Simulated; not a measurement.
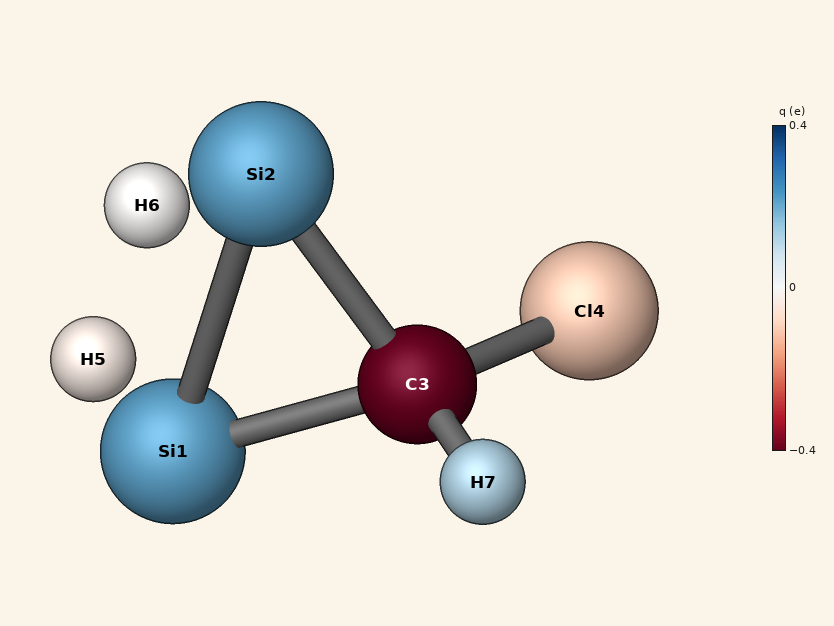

Atoms are coloured by their Mulliken charges. The computed structure is the end point of a PBE-D4/def2-SVP optimisation. No frequency run is at hand to confirm it as a minimum. Method: RKS PBE-D4/def2-SVP.

List the Mulliken charges.

| atom | value (e) |
| --- | --- |
| Si1 | 0.21 |
| Si2 | 0.21 |
| C3 | −0.40 |
| Cl4 | −0.10 |
| H5 | −0.03 |
| H6 | −0.01 |
| H7 | 0.12 |

Mulliken values depend strongly on the basis set and can even reverse the polarity of a bond.

The run behind this (7 atoms in its input) took 22 s of wall time on 2 threads of Arm Neoverse V2. The host was shared with other jobs. The program was a development build.
